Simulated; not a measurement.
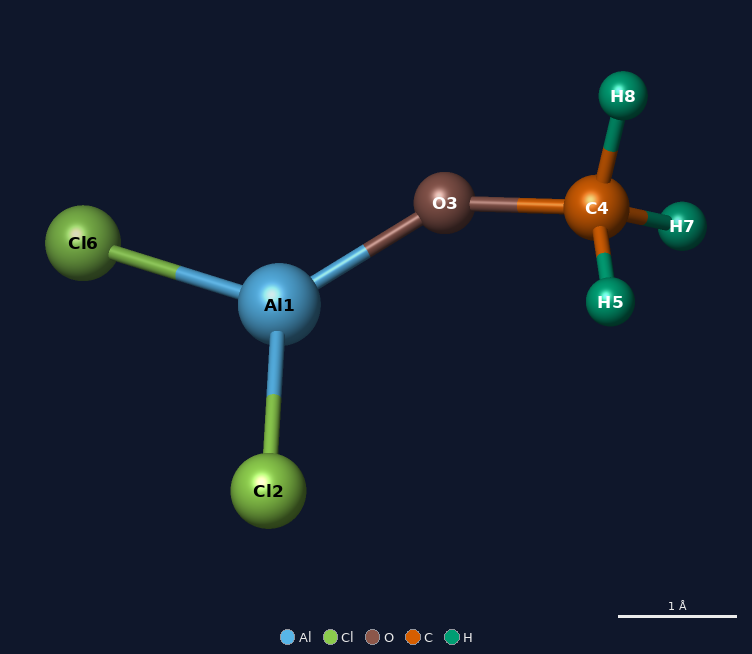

The view is orthographic, and the bar gives the scale. Computed geometry: PBE0-D4/def2-TZVP optimisation.

Write Cartesian coordinates in Å in the frame of the picture: x to the right, y up, z towards the viewer, origin at the mean of the atomic positions.

```xyz
8
CH3AlCl2O
Al  -1.44  -0.39  -0.23
Cl  -1.53  -1.97   1.12
O   -0.03   0.48  -0.43
C    1.26   0.44   0.11
H    1.38  -0.36   0.85
Cl  -3.11   0.14  -1.33
H    1.99   0.28  -0.69
H    1.49   1.39   0.60
```

The PBE0-D4/def2-TZVP run behind this (8 atoms in its input) took 1.7 min (wall time) on 4 threads of Arm Neoverse V1. The host was shared, and the program was a development build.
